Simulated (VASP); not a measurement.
## Geometry relaxation of Nb$_{3}$B$_{5}$ (part 1 of 4)

Nb$_{3}$B$_{5}$ (8 atoms in the cell), computed with Kohn-Sham DFT of a periodic cell, PBE, VASP PAW PBE potentials, recommended, no spin polarisation (VASP 6.6.1).

The structure was built on a prototype by a generator; it need not be a known phase.

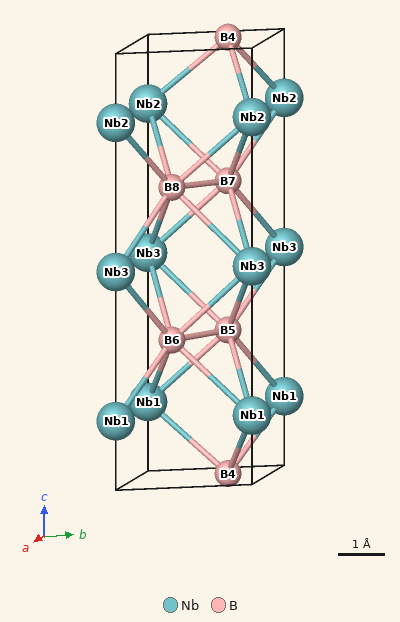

*The starting structure (ball-and-stick view of the cell of the calculation, seen slightly off an axis; atoms are numbered from 1 in the order of the input). An atom can appear more than once, as a periodic image.*

Near neighbours in the periodic cell (some may lie outside the picture): Nb has 9 B at 2.36 to 2.44 Å; Nb has 12 B at 2.44 to 2.47 Å; B has 6 Nb at 2.36 Å; B has 3 B at 1.80 Å and 6 Nb at 2.42 to 2.47 Å.

### INCAR
```
SYSTEM = Nb3B5
ALGO = Normal
EDIFF = 1E-6
EDIFFG = -0.01
ENCUT = 520
GGA = PE
IBRION = 2
ISIF = 3
ISMEAR = 0
KPAR = 4
LASPH = .True.
LCHARG = .False.
LREAL = .False.
LWAVE = .False.
NELM = 120
NSW = 90
PREC = Accurate
SIGMA = 0.1
```

### KPOINTS
```
k-points
0
Gamma
  12 12 4
  0 0 0
```

### POSCAR
```
Nb3B5
1.0
    3.1178843000      0.0000000000      0.0000000000
   -1.5589421500      2.7001670100      0.0000000000
    0.0000000000      0.0000000000      9.6530000000
Nb B
3 5
Direct
    0.0000000000      0.0000000000      0.1581891600
    0.0000000000      0.0000000000      0.8418108400
    0.0000000000      0.0000000000      0.5000000000
    0.3333333300      0.6666666700      0.0000000000
    0.3333333300      0.6666666700      0.3291204800
    0.6666666700      0.3333333300      0.3250802900
    0.3333333300      0.6666666700      0.6708795200
    0.6666666700      0.3333333300      0.6749197100
```

Launched with:
```bash
cat potpaw_PBE.64/Nb_sv/POTCAR potpaw_PBE.64/B/POTCAR > POTCAR
mpirun -np 4 vasp_std > vasp.out
```

### OSZICAR
```
N       E                     dE             d eps       ncg     rms          rms(c)
DAV:   1     0.575085606758E+03    0.57509E+03   -0.29462E+04  3648   0.173E+03
DAV:   2    -0.266288073066E+02   -0.60171E+03   -0.59378E+03  4432   0.659E+02
DAV:   3    -0.755441364001E+02   -0.48915E+02   -0.48508E+02  6376   0.139E+02
DAV:   4    -0.786363448691E+02   -0.30922E+01   -0.30828E+01  5816   0.300E+01
DAV:   5    -0.787601422720E+02   -0.12380E+00   -0.12350E+00  6016   0.657E+00    0.197E+01
DAV:   6    -0.692859843253E+02    0.94742E+01   -0.58589E+01  5088   0.383E+01    0.508E+00
DAV:   7    -0.695091425128E+02   -0.22316E+00   -0.70708E+00  6400   0.137E+01    0.335E+00
DAV:   8    -0.693832151580E+02    0.12593E+00   -0.14729E+00  5320   0.808E+00    0.240E+00
DAV:   9    -0.693973607891E+02   -0.14146E-01   -0.18180E-01  5696   0.284E+00    0.972E-01
DAV:  10    -0.693997855787E+02   -0.24248E-02   -0.24330E-02  5776   0.126E+00    0.148E-01
DAV:  11    -0.693998534494E+02   -0.67871E-04   -0.37134E-03  6384   0.336E-01    0.137E-01
DAV:  12    -0.693998663070E+02   -0.12858E-04   -0.45094E-04  5224   0.148E-01    0.419E-02
DAV:  13    -0.693998775588E+02   -0.11252E-04   -0.82386E-05  6008   0.621E-02    0.147E-02
DAV:  14    -0.693998777130E+02   -0.15417E-06   -0.58496E-06  4056   0.179E-02
   1 F= -.69399878E+02 E0= -.69396903E+02  d E =-.693999E+02
       N       E                     dE             d eps       ncg     rms          rms(c)
DAV:   1    -0.694022379454E+02   -0.23604E-02   -0.20186E-01  3928   0.344E+00    0.195E-01
DAV:   2    -0.694020343256E+02    0.20362E-03   -0.10464E-02  4848   0.791E-01    0.106E-01
DAV:   3    -0.694017625801E+02    0.27175E-03   -0.11524E-03  5504   0.234E-01    0.326E-02
DAV:   4    -0.694017475660E+02    0.15014E-04   -0.23877E-04  5840   0.865E-02    0.147E-02
DAV:   5    -0.694017468828E+02    0.68330E-06   -0.56072E-05  5528   0.389E-02    0.776E-03
DAV:   6    -0.694017466170E+02    0.26577E-06   -0.10365E-05  4504   0.176E-02    0.615E-03
DAV:   7    -0.694017479909E+02   -0.13739E-05   -0.13907E-06  3216   0.967E-03    0.328E-03
DAV:   8    -0.694017484932E+02   -0.50236E-06   -0.53203E-07  3136   0.800E-03
   2 F= -.69401748E+02 E0= -.69398815E+02  d E =-.187078E-02
       N       E                     dE             d eps       ncg     rms          rms(c)
DAV:   1    -0.694020345076E+02   -0.28652E-03   -0.41449E-02  3808   0.156E+00    0.873E-02
DAV:   2    -0.694020018543E+02    0.32653E-04   -0.21575E-03  4848   0.358E-01    0.481E-02
DAV:   3    -0.694019459665E+02    0.55888E-04   -0.25678E-04  5408   0.110E-01    0.142E-02
DAV:   4    -0.694019434790E+02    0.24875E-05   -0.47711E-05  5176   0.367E-02    0.594E-03
DAV:   5    -0.694019439486E+02   -0.46956E-06   -0.53940E-06  4272   0.150E-02
   3 F= -.69401944E+02 E0= -.69399022E+02  d E =-.206624E-02
       N       E                     dE             d eps       ncg     rms          rms(c)
DAV:   1    -0.694027922734E+02   -0.84879E-03   -0.49844E-02  4120   0.201E+00    0.202E-01
DAV:   2    -0.694022660578E+02    0.52622E-03   -0.45215E-03  5712   0.568E-01    0.897E-02
DAV:   3    -0.694021241181E+02    0.14194E-03   -0.54132E-04  6584   0.171E-01    0.340E-02
DAV:   4    -0.694021171860E+02    0.69321E-05   -0.21540E-04  6472   0.663E-02    0.172E-02
DAV:   5    -0.694021127930E+02    0.43930E-05   -0.57473E-05  6288   0.356E-02    0.105E-02
DAV:   6    -0.694021146709E+02   -0.18780E-05   -0.24239E-05  7120   0.287E-02    0.117E-02
DAV:   7    -0.694021135800E+02    0.10909E-05   -0.33727E-06  3944   0.117E-02    0.285E-03
DAV:   8    -0.694021125843E+02    0.99571E-06   -0.10744E-06  2600   0.825E-03
   4 F= -.69402113E+02 E0= -.69399209E+02  d E =-.168636E-03
       N       E                     dE             d eps       ncg     rms          rms(c)
DAV:   1    -0.694021477960E+02   -0.34216E-04   -0.18824E-03  4120   0.390E-01    0.390E-02
DAV:   2    -0.694021272981E+02    0.20498E-04   -0.17869E-04  5872   0.112E-01    0.176E-02
DAV:   3    -0.694021215275E+02    0.57707E-05   -0.18874E-05  6456   0.319E-02    0.665E-03
DAV:   4    -0.694021220504E+02   -0.52288E-06   -0.80794E-06  4960   0.131E-02
   5 F= -.69402122E+02 E0= -.69399214E+02  d E =-.178102E-03
       N       E                     dE             d eps       ncg     rms          rms(c)
DAV:   1    -0.694024533490E+02   -0.33182E-03   -0.19462E-02  4208   0.128E+00    0.132E-01
DAV:   2    -0.694021994906E+02    0.25386E-03   -0.15772E-03  5720   0.345E-01    0.592E-02
DAV:   3    -0.694021327543E+02    0.66736E-04   -0.43798E-04  5920   0.136E-01    0.259E-02
DAV:   4    -0.694021212236E+02    0.11531E-04   -0.18162E-04  6448   0.709E-02    0.179E-02
DAV:   5    -0.694021258482E+02   -0.46246E-05   -0.27892E-05  5736   0.268E-02    0.873E-03
DAV:   6    -0.694021295752E+02   -0.37270E-05   -0.10215E-05  6624   0.189E-02    0.791E-03
DAV:   7    -0.694021331545E+02   -0.35793E-05   -0.24084E-06  3424   0.935E-03    0.143E-03
DAV:   8    -0.694021335756E+02   -0.42111E-06   -0.60281E-07  2352   0.644E-03
   6 F= -.69402134E+02 E0= -.69399239E+02  d E =-.115252E-04
       N       E                     dE             d eps       ncg     rms          rms(c)
DAV:   1    -0.694022258625E+02   -0.92708E-04   -0.40072E-03  4200   0.582E-01    0.606E-02
DAV:   2    -0.694021772348E+02    0.48628E-04   -0.34397E-04  6008   0.157E-01    0.289E-02
DAV:   3    -0.694021627402E+02    0.14495E-04   -0.88472E-05  5952   0.616E-02    0.121E-02
DAV:   4    -0.694021594139E+02    0.33262E-05   -0.40426E-05  6416   0.335E-02    0.770E-03
DAV:   5    -0.694021584840E+02    0.92993E-06   -0.56139E-06  4552   0.129E-02
   7 F= -.69402158E+02 E0= -.69399259E+02  d E =-.364337E-04
       N       E                     dE             d eps       ncg     rms          rms(c)
DAV:   1    -0.694021602215E+02   -0.80757E-06   -0.14386E-04  4248   0.110E-01    0.107E-02
DAV:   2    -0.694021578640E+02    0.23575E-05   -0.10103E-05  4704   0.301E-02    0.408E-03
DAV:   3    -0.694021572555E+02    0.60853E-06   -0.29152E-06  3048   0.122E-02
   8 F= -.69402157E+02 E0= -.69399256E+02  d E =-.352051E-04
```

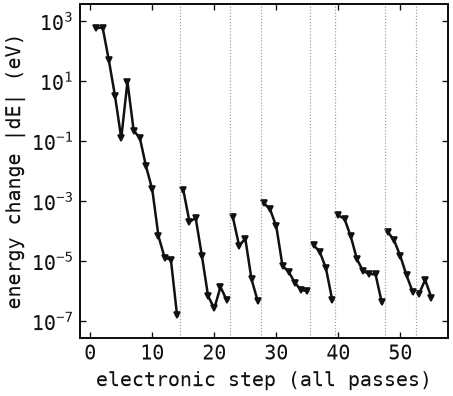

*Convergence of the self-consistent field: energy change |dE| against the electronic step. Each stretch between dotted lines is the SCF of one geometry step of a relaxation.*

The 8 ionic steps take 3 to 14 electronic steps each. The density is held fixed in the first few steps, and dE rises again when its update begins.

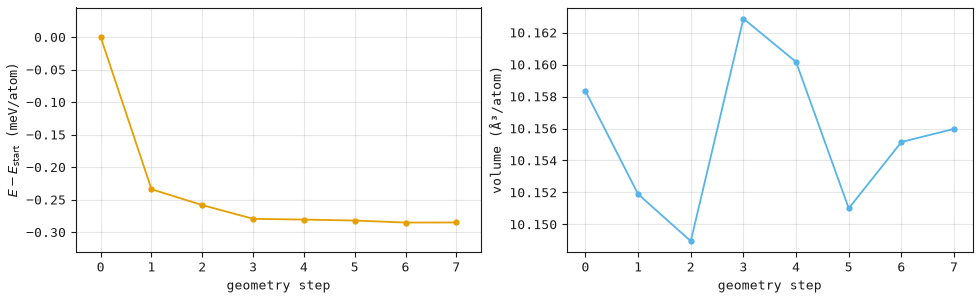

*Progress of the relaxation, step by step (steps are counted from 0).*

Over 7 geometry steps the energy falls by 0.3 meV per atom. The largest force component goes from 0.13 to 0.0097 eV/Å. The largest moves relative to the cell, 0.012 Å, are those of B6 and B8. By element the largest moves are B 0.012 Å, Nb 0.003 Å. Distances before and after: Nb3–B6 2.468 → 2.475 Å, Nb1–B6 2.416 → 2.409 Å, Nb1–B5 2.442 → 2.446 Å. The space group stays P-6m2 (No. 187). (Atoms are counted from 1 in the order of the input.)

### Parts of OUTCAR
```
SYSTEM = Nb3B5
   EDIFF = 1E-6
   EDIFFG = -0.01
   ENCUT = 520
   GGA = PE
   IBRION = 2
   ISIF = 3
   ISMEAR = 0
   LASPH = .True.
   LREAL = .False.
   NELM = 120
   NSW = 90
   PREC = Accurate

 ion  position               nearest neighbor table
   1  0.000  0.000  0.158-   4 2.36   4 2.36   4 2.36   6 2.42   6 2.42   6 2.42   5 2.44   5 2.44
                             5 2.44
   2  0.000  0.000  0.842-   4 2.36   4 2.36   4 2.36   8 2.42   8 2.42   8 2.42   7 2.44   7 2.44
                             7 2.44
   3  0.000  0.000  0.500-   5 2.44   7 2.44   5 2.44   7 2.44   5 2.44   7 2.44   6 2.47   8 2.47
                             6 2.47   8 2.47   6 2.47   8 2.47
   4  0.333  0.667  0.000-   1 2.36   2 2.36   1 2.36   2 2.36   1 2.36   2 2.36
   5  0.333  0.667  0.329-   6 1.80   6 1.80   6 1.80   3 2.44   3 2.44   3 2.44   1 2.44   1 2.44
                             1 2.44
   6  0.667  0.333  0.325-   5 1.80   5 1.80   5 1.80   1 2.42   1 2.42   1 2.42   3 2.47   3 2.47
                             3 2.47
   7  0.333  0.667  0.671-   8 1.80   8 1.80   8 1.80   3 2.44   3 2.44   3 2.44   2 2.44   2 2.44
                             2 2.44
   8  0.667  0.333  0.675-   7 1.80   7 1.80   7 1.80   2 2.42   2 2.42   2 2.42   3 2.47   3 2.47
                             3 2.47

  LATTYP: Found a hexagonal cell.
 ALAT       =     3.1178843000
 C/A-ratio  =     3.0960096884

  Lattice vectors:

 A1 = (   3.1178843000,   0.0000000000,   0.0000000000)
 A2 = (  -1.5589421500,   2.7001670100,   0.0000000000)
 A3 = (   0.0000000000,   0.0000000000,   9.6530000000)

Analysis of symmetry for initial positions (statically):
=====================================================================
 Subroutine PRICEL returns:
 Original cell was already a primitive cell.

 Routine SETGRP: Setting up the symmetry group for a
 hexagonal supercell.

 Subroutine GETGRP returns: Found 12 space group operations
 (whereof 12 operations were pure point group operations)
 out of a pool of 24 trial point group operations.

The static configuration has the point symmetry D_3h.

Analysis of symmetry for dynamics (positions and initial velocities):
=====================================================================
 Subroutine PRICEL returns:
 Original cell was already a primitive cell.

 Routine SETGRP: Setting up the symmetry group for a
 hexagonal supercell.

 Subroutine GETGRP returns: Found 12 space group operations
 (whereof 12 operations were pure point group operations)
 out of a pool of 24 trial point group operations.

The dynamic configuration has the point symmetry D_3h.

 Subroutine INISYM returns: Found 12 space group operations
 (whereof 12 operations are pure point group operations),
 and found     1 'primitive' translations

----------------------------------------------------------------------------------------

                                     Primitive cell

  volume of cell :      81.2668

  direct lattice vectors                    reciprocal lattice vectors
     3.117884300  0.000000000  0.000000000     0.320730311  0.185173731  0.000000000
    -1.558942150  2.700167010  0.000000000     0.000000000  0.370347462  0.000000000
     0.000000000  0.000000000  9.653000000     0.000000000  0.000000000  0.103594737

  length of vectors
     3.117884300  3.117884300  9.653000000     0.370347462  0.370347462  0.103594737

  position of ions in fractional coordinates (direct lattice)
     0.000000000  0.000000000  0.158189160
     0.000000000  0.000000000  0.841810840
     0.000000000  0.000000000  0.500000000
     0.333333330  0.666666670  0.000000000
     0.333333330  0.666666670  0.329120480
     0.666666670  0.333333330  0.325080290
     0.333333330  0.666666670  0.670879520
     0.666666670  0.333333330  0.674919710

  ion indices of the primitive-cell ions
   primitive index   ion index
                 1           1
                 2           2
                 3           3
                 4           4
                 5           5
                 6           6
                 7           7
                 8           8

----------------------------------------------------------------------------------------

 KPOINTS: k-points

Automatic generation of k-mesh.
 Grid dimensions read from file:
 generate k-points for:   12   12    4

 Generating k-lattice:

  Cartesian coordinates                     Fractional coordinates (reciprocal lattice)
     0.026727526  0.015431144  0.000000000     0.083333333  0.000000000  0.000000000
     0.000000000  0.030862289  0.000000000     0.000000000  0.083333333  0.000000000
     0.000000000  0.000000000  0.025898684     0.000000000  0.000000000  0.250000000

  Length of vectors
     0.030862289  0.030862289  0.025898684

  Shift w.r.t. Gamma in fractional coordinates (k-lattice)
     0.000000000  0.000000000  0.000000000

 Subroutine IBZKPT returns following result:
 ===========================================

 Found     57 irreducible k-points:

 Following reciprocal coordinates:
            Coordinates               Weight
  0.000000  0.000000  0.000000      1.000000
  0.083333  0.000000  0.000000      6.000000
  0.166667  0.000000  0.000000      6.000000
  0.250000  0.000000  0.000000      6.000000
  0.333333  0.000000  0.000000      6.000000
  0.416667  0.000000  0.000000      6.000000
  0.500000  0.000000  0.000000      3.000000
  0.083333  0.083333  0.000000      6.000000
  0.166667  0.083333  0.000000     12.000000
  0.250000  0.083333  0.000000     12.000000
  0.333333  0.083333  0.000000     12.000000
  0.416667  0.083333  0.000000     12.000000
  0.166667  0.166667  0.000000      6.000000
  0.250000  0.166667  0.000000     12.000000
  0.333333  0.166667  0.000000     12.000000
  0.416667  0.166667  0.000000      6.000000
  0.250000  0.250000  0.000000      6.000000
  0.333333  0.250000  0.000000     12.000000
  0.333333  0.333333  0.000000      2.000000
  0.000000  0.000000  0.250000      2.000000
  0.083333  0.000000  0.250000     12.000000
  0.166667  0.000000  0.250000     12.000000
  0.250000  0.000000  0.250000     12.000000
  0.333333  0.000000  0.250000     12.000000
 [... further k-points ...]
   k-points           NKPTS =     57   k-points in BZ     NKDIM =     57   number of bands    NBANDS=     32
   number of dos      NEDOS =    301   number of ions     NIONS =      8
   total plane-waves  NPLWV =  41472
   dimension x,y,z NGX =    24 NGY =   24 NGZ =   72
   dimension x,y,z NGXF=    48 NGYF=   48 NGZF=  144
   ions per type =               3   5
   NGX,Y,Z   is equivalent  to a cutoff of  12.80, 12.80, 12.40 a.u.
   NGXF,Y,Z  is equivalent  to a cutoff of  25.59, 25.59, 24.80 a.u.
 SYSTEM =  Nb3B5
   PREC   = accura    normal or accurate (medium, high low for compatibility)
   ISTART =      0    job   : 0-new  1-cont  2-samecut
   ICHARG =      2    charge: 1-file 2-atom 10-const
   ISPIN  =      1    spin polarized calculation?
   LNONCOLLINEAR =      F non collinear calculations
   LSORBIT =      F    spin-orbit coupling
   LASPH  =      T    aspherical Exc in radial PAW
   ENCUT  =  520.0 eV  38.22 Ry    6.18 a.u.   5.80  5.80 17.95*2*pi/ulx,y,z
   NELM   =    120;   NELMIN=  2; NELMDL= -5     # of ELM steps
   EDIFF  = 0.1E-05   stopping-criterion for ELM
   LREAL  =      F    real-space projection
   EDIFFG = -.1E-01   stopping-criterion for IOM
   NSW    =     90    number of steps for IOM
   IBRION =      2    ionic relax: 0-MD 1-quasi-New 2-CG
   NFREE  =      1    steps in history (QN), initial steepest desc. (CG)
   ISIF   =      3    stress and relaxation
   ISYM   =      2    0-nonsym 1-usesym 2-fastsym
   POTIM  = 0.5000    time-step for ionic-motion
   TEBEG  =    0.0;   TEEND  =   0.0 temperature during run
   PSTRESS=    0.0 pullay stress
   NELECT =      54.0000    total number of electrons
   NUPDOWN=      -1.0000    fix difference up-down
   EMIN   =  10.00;   EMAX   =-10.00  energy-range for DOS
   EFERMI =   0.00;   METHOD = LEGACY
   ISMEAR =     0;   SIGMA  =   0.10  broadening in eV -4-tet -1-fermi 0-gaus
   EFERMI_NEDOS =   21; number of points for ismear=-14 and -15
   IALGO  =     38    algorithm
   IMIX   =      4    mixing-type and parameters
     AMIX     =   0.40;   BMIX     =  1.00
     AMIX_MAG =   1.60;   BMIX_MAG =  1.00
  volume/ion in A,a.u.               =      10.16        68.55
  Fermi-wavevector in a.u.,A,eV,Ry     =   1.428571  2.699607 27.766968  2.040815
  Thomas-Fermi vector in A             =   2.548618
   LORBIT       =      0    0 simple, 1 ext, 2 COOP (PROOUT), +10 PAW based schemes
   GGA     = PE    functional components
   LHFCALC =     F    Hartree Fock is set to
   AEXX    =    0.0000 exact exchange contribution
   IVDW    =     0    specifies the selected vdW correction
   LEPSILON=     F    determine dielectric tensor
   LRPA    =     F    only Hartree local field effects (RPA)
 conjugate gradient relaxation of ions
 non-spin polarized calculation
 Gauss-broadening in eV      SIGMA  =   0.10
  energy-cutoff  :      520.00
  volume of cell :       81.27
 maximum number of plane-waves:      2206
 NGX is ok and might be reduce to    24
   NGX = 11   NGY = 11   NGZ = 35
```

Time and hardware: the PBE cell relaxation behind this (8 atoms in its input) needed 1.9 min on 4 MPI ranks of AMD EPYC 9R45 (Zen 5). The host was shared with other jobs.
